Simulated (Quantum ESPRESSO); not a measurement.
Relaxation of cell and atoms of PbHNO$_{4}$ (part 1 of 3)

System: PbHNO$_{4}$ (14 atoms in the cell).
Method: Kohn-Sham DFT of a periodic cell, PBE, SSSP 1.3 efficiency PBE, no spin polarisation (Quantum ESPRESSO 7.5).

The structure was built on a prototype by a generator; it need not be a known phase.

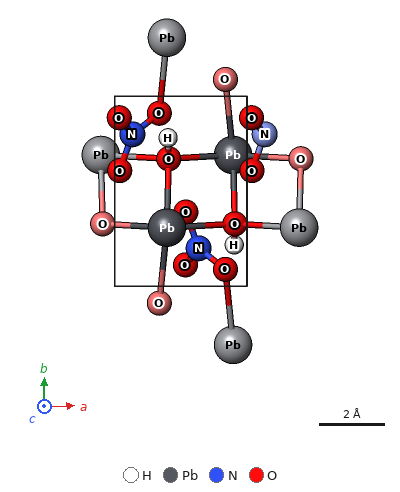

The input geometry (ball-and-stick view of the cell of the calculation, along the c axis; neighbours outside the cell are drawn fainter). An atom can appear more than once, as a periodic image.

### Results in brief

```csv
quantity,value
outcome,converged
space group (tolerance 0.01 Å),P2₁ (4)
electrons treated,88
free energy,−28800.8421 eV
Fermi energy,5.039 eV
gap on the k-point mesh,3.25 eV
pressure,0.02 GPa
final volume,200.50 Å³
largest force (length of the vector) at the end,0.010 eV/Å
final cell,"a = 4.077 Å, b = 6.405 Å, c = 8.351 Å, α = 66.86°, β = 89.99°, γ = 90.00°"
hardware,"8 threads of Intel Xeon (Granite Rapids), 128 GiB of memory available, shared host"
wall time,21 min (CPU time 2.6 h)
peak memory,2.3 GiB
```

### Notes

Spin–orbit coupling is left out, which matters for Pb.

### Input file
```
&CONTROL
  calculation = 'vc-relax'
  prefix = 'pwscf'
  outdir = './tmp'
  pseudo_dir = './pseudo'
  tprnfor = .true.
  tstress = .true.
  disk_io = 'low'
  nstep = 40
  forc_conv_thr = 0.0004
  etot_conv_thr = 1d-05
/
&SYSTEM
  ibrav = 0
  nat = 14
  ntyp = 4
  ecutwfc = 60
  ecutrho = 480
  nbnd = 57
  occupations = 'smearing'
  smearing = 'fd'
  degauss = 0.00367493
/
&ELECTRONS
  conv_thr = 2.8d-09
  electron_maxstep = 120
  mixing_beta = 0.5
/
&IONS
  ion_dynamics = 'bfgs'
/
&CELL
  cell_dynamics = 'bfgs'
  press = 0
  press_conv_thr = 0.3
/
ATOMIC_SPECIES
H      1.0080 H.pbe-rrkjus_psl.1.0.0.UPF
Pb   207.2000 Pb.pbe-dn-kjpaw_psl.0.2.2.UPF
N     14.0070 N.pbe-n-radius_5.UPF
O     15.9990 O.pbe-n-kjpaw_psl.0.1.UPF
CELL_PARAMETERS angstrom
   4.1204000000   -0.0008100000   -0.0112000000
   0.0040400000    6.4272200000    0.0536000000
   0.0279100000    3.2070700000    7.7499400000
ATOMIC_POSITIONS crystal
H      0.9036600000    0.2182100000    0.4885100000
H      0.4033700000    0.7817700000    0.5114200000
Pb     0.3945500000    0.3086300000    0.7072500000
Pb     0.8948900000    0.6913500000    0.2926600000
N      0.6340900000    0.1999000000    0.2073000000
N      0.1338600000    0.8001200000    0.7927500000
O      0.9082900000    0.3286600000    0.5436900000
O      0.5379200000    0.3907600000    0.1949700000
O      0.5348300000    0.1127900000    0.1060200000
O      0.8371800000    0.0888700000    0.3267200000
O      0.4081700000    0.6713200000    0.4562400000
O      0.0377400000    0.6092400000    0.8052000000
O      0.0342900000    0.8873700000    0.8939700000
O      0.3371600000    0.9110100000    0.6733000000
K_POINTS automatic
5 4 3 0 0 0
```

Launched with:
```bash
OMP_NUM_THREADS=1 mpirun -n 8 pw.x -nk 2 -in pw.in > pw.out
```

### The program's output
```
This program is part of the open-source Quantum ESPRESSO suite
     for quantum simulation of materials; please cite
         "P. Giannozzi et al., J. Phys.:Condens. Matter 21 395502 (2009);
         "P. Giannozzi et al., J. Phys.:Condens. Matter 29 465901 (2017);
         "P. Giannozzi et al., J. Chem. Phys. 152 154105 (2020);
          URL
     in publications or presentations arising from this work. More details at

     file Pb.pbe-dn-kjpaw_psl.0.2.2.UPF: wavefunction(s)  6S renormalized
     file O.pbe-n-kjpaw_psl.0.1.UPF: wavefunction(s)  2P renormalized

     K-points division:     npool     =       2
     Subspace diagonalization in iterative solution of the eigenvalue problem:
     a serial algorithm will be used

     --------------------
     sticks:   dense  smooth     PW     G-vecs:    dense   smooth      PW
     Min         903     450    126                61298    21666    3240
     Max         904     452    127                61299    21669    3242
     Sum        3615    1805    507               245195    86671   12965

     Using Slab Decomposition

     bravais-lattice index     =            0
     lattice parameter (alat)  =       7.7865  a.u.
     unit-cell volume          =    1380.2575 (a.u.)^3
     number of atoms/cell      =           14
     number of atomic types    =            4
     number of electrons       =        88.00
     number of Kohn-Sham states=           57
     kinetic-energy cutoff     =      60.0000  Ry
     charge density cutoff     =     480.0000  Ry
     scf convergence threshold =      2.8E-09
     mixing beta               =       0.5000
     number of iterations used =            8  plain     mixing
     energy convergence thresh.=      1.0E-05
     force convergence thresh. =      4.0E-04
     press convergence thresh. =      3.0E-01
     Exchange-correlation= SLA  PW   PBX  PBC
                           (   1   4   3   4   0   0   0)
     nstep                     =           40

     celldm(1)=   7.786456  celldm(2)=   0.000000  celldm(3)=   0.000000
     celldm(4)=   0.000000  celldm(5)=   0.000000  celldm(6)=   0.000000

     crystal axes: (cart. coord. in units of alat)
               a(1) = (   0.999996  -0.000197  -0.002718 )
               a(2) = (   0.000980   1.559848   0.013008 )
               a(3) = (   0.006774   0.778337   1.880864 )

     reciprocal axes: (cart. coord. in units 2 pi/alat)
               b(1) = (  0.999994 -0.000601 -0.003353 )
               b(2) = ( -0.000597  0.643309 -0.266211 )
               b(3) = (  0.001449 -0.004450  0.533507 )

     PseudoPot. # 1 for H  read from file:
     H.pbe-rrkjus_psl.1.0.0.UPF
     Pseudo is Ultrasoft, Zval =  1.0
     Generated using "atomic" code by A. Dal Corso  v.5.1
     Using radial grid of  929 points,  2 beta functions with:
                l(1) =   0
                l(2) =   0
     Q(r) pseudized with 0 coefficients

     PseudoPot. # 2 for Pb read from file:
     Pb.pbe-dn-kjpaw_psl.0.2.2.UPF
     Pseudo is Projector augmented-wave + core cor, Zval = 14.0
     Generated using "atomic" code by A. Dal Corso  v.5.0.99 svn rev. 10869
     Shape of augmentation charge: PSQ
     Using radial grid of 1281 points,  6 beta functions with:
                l(1) =   0
                l(2) =   0
                l(3) =   1
                l(4) =   1
                l(5) =   2
                l(6) =   2
     Q(r) pseudized with 0 coefficients

     PseudoPot. # 3 for N  read from file:
     N.pbe-n-radius_5.UPF
     Pseudo is Ultrasoft + core correction, Zval =  5.0
     Generated using "atomic" code by A. Dal Corso  v.5.1
     Using radial grid of 1085 points,  4 beta functions with:
                l(1) =   0
                l(2) =   0
                l(3) =   1
                l(4) =   1
     Q(r) pseudized with 0 coefficients

     PseudoPot. # 4 for O  read from file:
     O.pbe-n-kjpaw_psl.0.1.UPF
     Pseudo is Projector augmented-wave + core cor, Zval =  6.0
     Generated using "atomic" code by A. Dal Corso  v.5.0.99 svn rev. 10869
     Shape of augmentation charge: BESSEL
     Using radial grid of 1095 points,  4 beta functions with:
                l(1) =   0
                l(2) =   0
                l(3) =   1
                l(4) =   1
     Q(r) pseudized with 0 coefficients

     atomic species   valence    mass     pseudopotential
     H                 1.00     1.00800     H ( 1.00)
     Pb               14.00   207.20000     Pb( 1.00)
     N                 5.00    14.00700     N ( 1.00)
     O                 6.00    15.99900     O ( 1.00)

     No symmetry found

   Cartesian axes

     site n.     atom                  positions (alat units)
         1        H      tau(   1) = (   0.9071796   0.7204219   0.9192030  )
         2        H      tau(   2) = (   0.4075992   1.6174197   0.9709845  )
         3        Pb     tau(   3) = (   0.3996418   1.0318168   1.3331833  )
         4        Pb     tau(   4) = (   0.8975469   1.3060127   0.5570145  )
         5        N      tau(   5) = (   0.6356878   0.4730381   0.3907799  )
         6        N      tau(   6) = (   0.1400138   1.8650653   1.5010992  )
         7        O      tau(   7) = (   0.9122916   0.9356548   1.0244133  )
         8        O      tau(   8) = (   0.5396218   0.7611726   0.3703330  )
         9        O      tau(   9) = (   0.5356567   0.2583493   0.1994226  )
        10        O      tau(  10) = (   0.8394771   0.3927572   0.6133963  )
        11        O      tau(  11) = (   0.4119171   1.4021850   0.8657486  )
        12        O      tau(  12) = (   0.0437913   1.5770308   1.5222942  )
        13        O      tau(  13) = (   0.0412153   2.0799648   1.6928859  )
        14        O      tau(  14) = (   0.3426126   1.9450245   1.2773199  )

     number of k points=    31  Fermi-Dirac smearing, width (Ry)=  0.0037
                       cart. coord. in units 2pi/alat
        k(    1) = (   0.0000000   0.0000000   0.0000000), wk =   0.0333333
        k(    2) = (   0.0004831  -0.0014834   0.1778356), wk =   0.0666667
        k(    3) = (  -0.0001493   0.1608272  -0.0665528), wk =   0.0666667
        k(    4) = (   0.0003338   0.1593438   0.1112829), wk =   0.0666667
        k(    5) = (  -0.0006324   0.1623105  -0.2443884), wk =   0.0666667
        k(    6) = (   0.0002986  -0.3216544   0.1331055), wk =   0.0333333
        k(    7) = (   0.0007817  -0.3231377   0.3109412), wk =   0.0666667
        k(    8) = (   0.1999989  -0.0001201  -0.0006706), wk =   0.0666667
        k(    9) = (   0.2004820  -0.0016035   0.1771651), wk =   0.0666667
        k(   10) = (   0.1995158   0.0013632  -0.1785062), wk =   0.0666667
        k(   11) = (   0.1998496   0.1607071  -0.0672233), wk =   0.0666667
        k(   12) = (   0.2003327   0.1592237   0.1106123), wk =   0.0666667
        k(   13) = (   0.1993665   0.1621904  -0.2450589), wk =   0.0666667
        k(   14) = (   0.2002975  -0.3217745   0.1324350), wk =   0.0666667
        k(   15) = (   0.2007806  -0.3232578   0.3102706), wk =   0.0666667
        k(   16) = (   0.1998144  -0.3202911  -0.0454007), wk =   0.0666667
        k(   17) = (   0.2001482  -0.1609473   0.0658822), wk =   0.0666667
        k(   18) = (   0.2006313  -0.1624307   0.2437178), wk =   0.0666667
        k(   19) = (   0.1996651  -0.1594639  -0.1119534), wk =   0.0666667
        k(   20) = (   0.3999978  -0.0002402  -0.0013411), wk =   0.0666667
        k(   21) = (   0.4004809  -0.0017236   0.1764945), wk =   0.0666667
        k(   22) = (   0.3995147   0.0012431  -0.1791767), wk =   0.0666667
        k(   23) = (   0.3998485   0.1605869  -0.0678939), wk =   0.0666667
        k(   24) = (   0.4003316   0.1591036   0.1099418), wk =   0.0666667
        k(   25) = (   0.3993654   0.1620703  -0.2457295), wk =   0.0666667
        k(   26) = (   0.4002964  -0.3218946   0.1317644), wk =   0.0666667
        k(   27) = (   0.4007795  -0.3233780   0.3096000), wk =   0.0666667
        k(   28) = (   0.3998133  -0.3204112  -0.0460712), wk =   0.0666667
        k(   29) = (   0.4001471  -0.1610674   0.0652117), wk =   0.0666667
        k(   30) = (   0.4006302  -0.1625508   0.2430473), wk =   0.0666667
        k(   31) = (   0.3996640  -0.1595841  -0.1126240), wk =   0.0666667

     Dense  grid:   245195 G-vectors     FFT dimensions: (  60,  90, 120)

     Smooth grid:    86671 G-vectors     FFT dimensions: (  40,  60,  80)

     Initial potential from superposition of free atoms

     starting charge      87.9952, renormalised to      88.0000
     Starting wfcs are   60 randomized atomic wfcs
     Checking if some PAW data can be deallocated...

     Self-consistent Calculation

     iteration #  1     ecut=    60.00 Ry     beta= 0.50
     Davidson diagonalization with overlap
     ethr =  1.00E-02,  avg # of iterations =  7.2

     total energy              =   -2115.83183196 Ry
     estimated scf accuracy    <       2.57218536 Ry

     iteration #  2     ecut=    60.00 Ry     beta= 0.50
     Davidson diagonalization with overlap
     ethr =  2.92E-03,  avg # of iterations =  4.3

     total energy              =   -2116.49625372 Ry
     estimated scf accuracy    <       1.48620790 Ry

     iteration #  3     ecut=    60.00 Ry     beta= 0.50
     Davidson diagonalization with overlap
     ethr =  1.69E-03,  avg # of iterations =  2.0

     total energy              =   -2116.77014032 Ry
     estimated scf accuracy    <       0.12496675 Ry

     iteration #  4     ecut=    60.00 Ry     beta= 0.50
     Davidson diagonalization with overlap
     ethr =  1.42E-04,  avg # of iterations =  9.2

     total energy              =   -2116.81275132 Ry
     estimated scf accuracy    <       0.03166568 Ry

     iteration #  5     ecut=    60.00 Ry     beta= 0.50
     Davidson diagonalization with overlap
     c_bands:  1 eigenvalues not converged
     ethr =  3.60E-05,  avg # of iterations =  7.6

     total energy              =   -2116.82081189 Ry
     estimated scf accuracy    <       0.00499190 Ry

     iteration #  6     ecut=    60.00 Ry     beta= 0.50
     Davidson diagonalization with overlap
     c_bands:  1 eigenvalues not converged
     ethr =  5.67E-06,  avg # of iterations =  7.1

     total energy              =   -2116.82257492 Ry
     estimated scf accuracy    <       0.00274818 Ry

     iteration #  7     ecut=    60.00 Ry     beta= 0.50
     Davidson diagonalization with overlap
     ethr =  3.12E-06,  avg # of iterations =  2.1

     total energy              =   -2116.82303546 Ry
     estimated scf accuracy    <       0.00006915 Ry

     iteration #  8     ecut=    60.00 Ry     beta= 0.50
     Davidson diagonalization with overlap
     ethr =  7.86E-08,  avg # of iterations =  6.3

     total energy              =   -2116.82312553 Ry
     estimated scf accuracy    <       0.00002030 Ry

     iteration #  9     ecut=    60.00 Ry     beta= 0.50
     Davidson diagonalization with overlap
     ethr =  2.31E-08,  avg # of iterations =  2.5

     total energy              =   -2116.82312790 Ry
     estimated scf accuracy    <       0.00000576 Ry

     iteration # 10     ecut=    60.00 Ry     beta= 0.50
     Davidson diagonalization with overlap
     ethr =  6.54E-09,  avg # of iterations =  4.9

     total energy              =   -2116.82312963 Ry
     estimated scf accuracy    <       0.00000368 Ry

[... 276 further cycles ...]
     iteration #  7     ecut=    60.00 Ry     beta= 0.50
     Davidson diagonalization with overlap
     ethr =  1.39E-06,  avg # of iterations =  5.3

     total energy              =   -2116.82271039 Ry
     estimated scf accuracy    <       0.00007215 Ry

     iteration #  8     ecut=    60.00 Ry     beta= 0.50
     Davidson diagonalization with overlap
     ethr =  8.20E-08,  avg # of iterations =  4.0

     total energy              =   -2116.82282217 Ry
     estimated scf accuracy    <       0.00000929 Ry

     iteration #  9     ecut=    60.00 Ry     beta= 0.50
     Davidson diagonalization with overlap
     ethr =  1.06E-08,  avg # of iterations =  4.7

     total energy              =   -2116.82284227 Ry
     estimated scf accuracy    <       0.00000421 Ry

     iteration # 10     ecut=    60.00 Ry     beta= 0.50
     Davidson diagonalization with overlap
     ethr =  4.78E-09,  avg # of iterations =  2.2

     total energy              =   -2116.82284970 Ry
     estimated scf accuracy    <       0.00000037 Ry

     iteration # 11     ecut=    60.00 Ry     beta= 0.50
     Davidson diagonalization with overlap
     ethr =  4.24E-10,  avg # of iterations =  5.8

     total energy              =   -2116.82285116 Ry
     estimated scf accuracy    <       0.00000004 Ry

     iteration # 12     ecut=    60.00 Ry     beta= 0.50
     Davidson diagonalization with overlap
     ethr =  5.09E-11,  avg # of iterations =  4.3

     total energy              =   -2116.82285214 Ry
     estimated scf accuracy    <          7.4E-09 Ry

     iteration # 13     ecut=    60.00 Ry     beta= 0.50
     Davidson diagonalization with overlap
     ethr =  8.42E-12,  avg # of iterations =  4.7

     total energy              =   -2116.82285205 Ry
     estimated scf accuracy    <          4.8E-09 Ry

     iteration # 14     ecut=    60.00 Ry     beta= 0.50
     Davidson diagonalization with overlap
     ethr =  5.47E-12,  avg # of iterations =  2.0

     total energy              =   -2116.82285172 Ry
     estimated scf accuracy    <          2.2E-10 Ry

     iteration # 15     ecut=    60.00 Ry     beta= 0.50
     Davidson diagonalization with overlap
     ethr =  2.55E-13,  avg # of iterations =  6.4

     total energy              =   -2116.82285160 Ry
     estimated scf accuracy    <          4.5E-11 Ry

     iteration # 16     ecut=    60.00 Ry     beta= 0.50
     Davidson diagonalization with overlap
     ethr =  1.00E-13,  avg # of iterations =  2.0

     End of self-consistent calculation

          k = 0.0000 0.0000 0.0000 ( 10665 PWs)   bands (ev):

   -22.4256 -22.4105 -17.0907 -17.0792 -16.7872 -16.7398 -14.9077 -14.6619
   -11.9989 -11.9872 -11.9809 -11.9773 -11.9553 -11.9452 -11.9422 -11.9373
   -11.8918 -11.6895  -6.6027  -6.3861  -4.7050  -4.3500  -4.2935  -4.2540
    -4.0304  -3.9725  -3.2294  -3.1016  -1.3915  -0.4230   0.0215   0.5173
     0.8380   1.1530   1.2510   1.3043   1.3721   1.4818   1.4933   1.6816
     1.8457   2.7879   2.8705   2.9652   6.4603   6.6219   7.7031   7.9066
     9.0136   9.2070   9.4099  10.0499  10.3421  11.6693  12.0309  12.7283
    13.4613

          k = 0.0005-0.0017 0.1788 ( 10612 PWs)   bands (ev):

   -22.4224 -22.4136 -17.0918 -17.0782 -16.7792 -16.7483 -14.9065 -14.6618
   -12.0002 -11.9868 -11.9808 -11.9765 -11.9543 -11.9456 -11.9416 -11.9377
   -11.8920 -11.6895  -6.6379  -6.3754  -4.6847  -4.3750  -4.3417  -4.1936
    -4.0096  -3.9506  -3.1755  -3.0912  -1.4265  -0.6361   0.0456   0.5353
     0.7685   1.1176   1.1798   1.4100   1.4331   1.5225   1.6321   1.7103
     1.8532   2.7027   2.7814   3.0623   6.5579   6.6430   7.6710   7.7855
     8.5785   9.1967   9.6712  10.3222  10.5357  11.4616  12.3329  12.6480
    13.3797

          k =-0.0001 0.1615-0.0672 ( 10649 PWs)   bands (ev):

   -22.4229 -22.4123 -17.0925 -17.0817 -16.7838 -16.7430 -14.9103 -14.6587
   -11.9997 -11.9879 -11.9838 -11.9770 -11.9554 -11.9445 -11.9398 -11.9372
   -11.8923 -11.6903  -6.5409  -6.3528  -4.6578  -4.3676  -4.3575  -4.2576
    -4.0923  -3.9087  -3.3497  -3.1576  -1.3453  -0.7210   0.2681   0.5885
     0.9869   1.1418   1.1910   1.3811   1.4165   1.4766   1.5753   1.7161
     1.8183   2.7201   2.8142   2.9729   6.5137   6.6672   7.5155   7.8370
     8.5948   8.9223   9.6607  10.2264  10.5676  11.6897  12.2692  12.9238
    13.3991

          k = 0.0004 0.1598 0.1117 ( 10627 PWs)   bands (ev):

   -22.4235 -22.4118 -17.0943 -17.0803 -16.7832 -16.7438 -14.9092 -14.6586
   -11.9991 -11.9876 -11.9838 -11.9767 -11.9563 -11.9437 -11.9420 -11.9364
   -11.8921 -11.6893  -6.5643  -6.3462  -4.6499  -4.4752  -4.3399  -4.1748
    -4.0790  -3.8959  -3.3563  -3.1030  -1.3853  -0.7846   0.3013   0.5692
     0.9649   1.1764   1.2195   1.2689   1.4348   1.5408   1.6149   1.6925
     1.8306   2.5953   2.8062   3.1128   6.6047   6.6625   7.3160   7.7266
     8.7266   9.0610   9.7038  10.3074  10.4893  11.7160  12.2536  12.8819
    13.1332

          k =-0.0007 0.1632-0.2460 ( 10634 PWs)   bands (ev):

   -22.4193 -22.4159 -17.0945 -17.0799 -16.7766 -16.7506 -14.9093 -14.6585
   -12.0005 -11.9875 -11.9838 -11.9764 -11.9547 -11.9451 -11.9398 -11.9372
   -11.8924 -11.6900  -6.5429  -6.3834  -4.6126  -4.4422  -4.3443  -4.2148
    -4.0662  -3.8762  -3.4212  -3.0573  -1.3747  -0.8783   0.3157   0.5888
     0.9589   1.0950   1.1783   1.3088   1.4300   1.4957   1.6893   1.8043
     1.8820   2.5963   2.7859   3.0568   6.5907   6.6864   7.5555   7.7080
     8.2625   9.0370   9.7115  10.3563  10.8505  11.5134  12.5435  12.8536
    13.2939

          k = 0.0003-0.3230 0.1343 ( 10642 PWs)   bands (ev):

   -22.4173 -22.4171 -17.0943 -17.0843 -16.7798 -16.7469 -14.9129 -14.6556
   -12.0003 -11.9884 -11.9868 -11.9767 -11.9550 -11.9428 -11.9398 -11.9366
   -11.8928 -11.6909  -6.4620  -6.3342  -4.5293  -4.4939  -4.3679  -4.2981
    -4.1282  -3.8528  -3.4847  -3.2002  -1.2964  -0.9462   0.6001   0.6610
     1.0442   1.0887   1.1187   1.3306   1.3987   1.5019   1.5829   1.8576
     1.9273   2.6660   2.7367   2.9559   6.5699   6.6833   7.4886   7.6790
     8.2409   8.7743   9.7481  10.3196  10.8439  11.6189  12.7306  12.7342
    13.8600

          k = 0.0008-0.3247 0.3132 ( 10641 PWs)   bands (ev):
```
